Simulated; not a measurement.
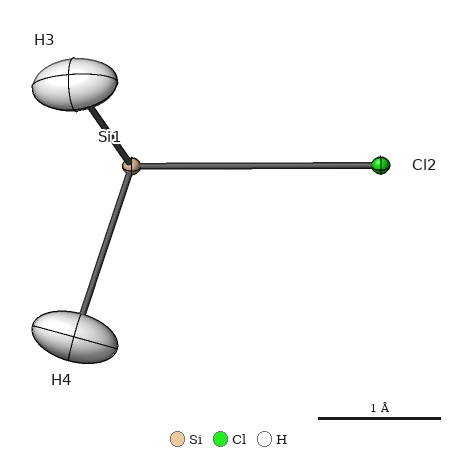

Displacement ellipsoids at the 50 % level, enlarged 1.5 times, from the internal vibrations of the free molecule (harmonic, no overall translation or rotation; no half-axis is drawn under 0.075 Å). The species is neutral and a spin doublet. Vibrations computed with UKS PBE0-D4/def2-TZVP. Temperature: 298 K.

Which atom has the largest mean-square displacement?

Answer. H3, H4, with U_eq = 0.0137 Å².

Does H3 move more along its bond or across it?

Answer. Across it: the root-mean-square amplitude is 0.086 Å along the bond and up to 0.155 Å across, since bending and torsion are softer than stretching.

List U_eq and the three principal root-mean-square amplitudes for each kind of atom.

```
  atom  U_eq (Å²)   rms amplitudes (Å)
   Si1    0.00028  0.008, 0.009, 0.026
   Cl2    0.00016  0.002, 0.004, 0.021
H3, H4     0.0137  0.086, 0.097, 0.155
```

Run time: the PBE0-D4/def2-TZVP vibrational analysis behind this (4 atoms in its input) took 38 s (wall time) on one NVIDIA H100 GPU, with 2 threads (processor not recorded). The GPU was shared, so the time is rough. The program was a development build.
